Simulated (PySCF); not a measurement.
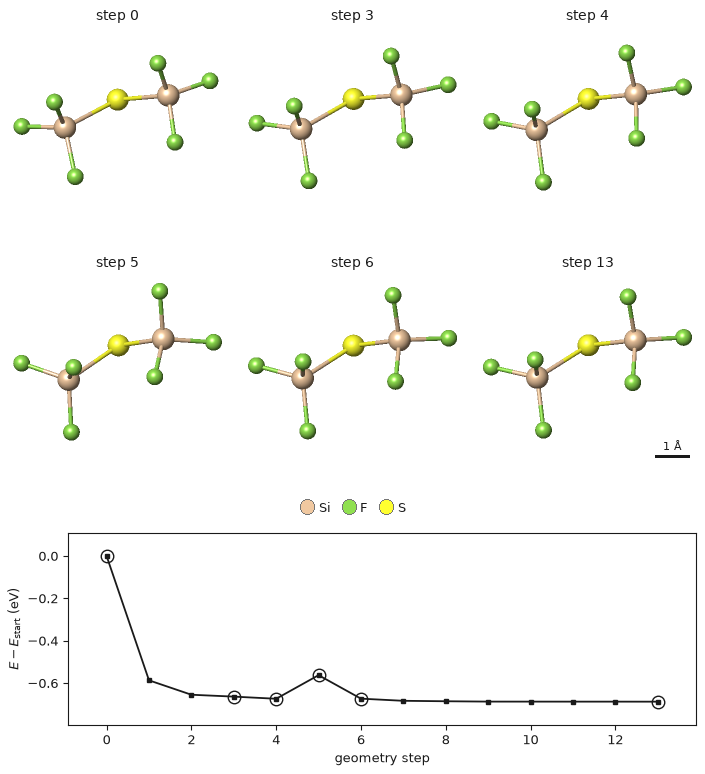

Frames of a relaxation of Si$_{2}$SF$_{6}$, marked on the history of the run. Style: ball-and-stick. Shown from a free direction.

The start comes from GFN2-xTB. Its atoms were then displaced at random by about 0.03 Å.

The calculation used PBE0-D3(BJ)/def2-SVP geometry optimisation, gas phase (PySCF 2.14.0, density-fitted response routines). 

Describe the path.

Over 13 geometry steps the energy falls by 0.687 eV. The atom that moves furthest after the best rigid fit is an F atom (0.51 Å). Largest moves by element: F 0.51 Å, Si 0.11 Å, S 0.05 Å. Near-neighbour distances that change, for instance: F–Si 1.489 → 1.593 Å, S–Si 2.196 → 2.110 Å, F–Si 1.563 → 1.597 Å, S–Si 2.081 → 2.110 Å. Among the angles between lasting bonds that change: F–Si–F 103.5° → 108.1°, F–Si–F 110.8° → 108.1°, Si–S–Si 100.4° → 97.9°. From step 0 to 3: an F atom moves most (0.25 Å), energy −0.663 eV. From step 3 to 4: F atoms move most (0.13 Å), energy −0.010 eV. From step 4 to 5: F atoms move most (0.49 Å), energy +0.111 eV. From step 5 to 6: F atoms move most (0.24 Å), energy −0.111 eV. From step 6 to 13: an F atom moves most (0.10 Å), energy −0.014 eV.

Run time: the PBE0-D3(BJ)/def2-SVP geometry optimisation behind this (9 atoms in its input) took 1.8 min of wall time on one thread of Arm Neoverse V2, with a peak memory of 0.53 GiB. The host was shared with other jobs, which can slow a run.
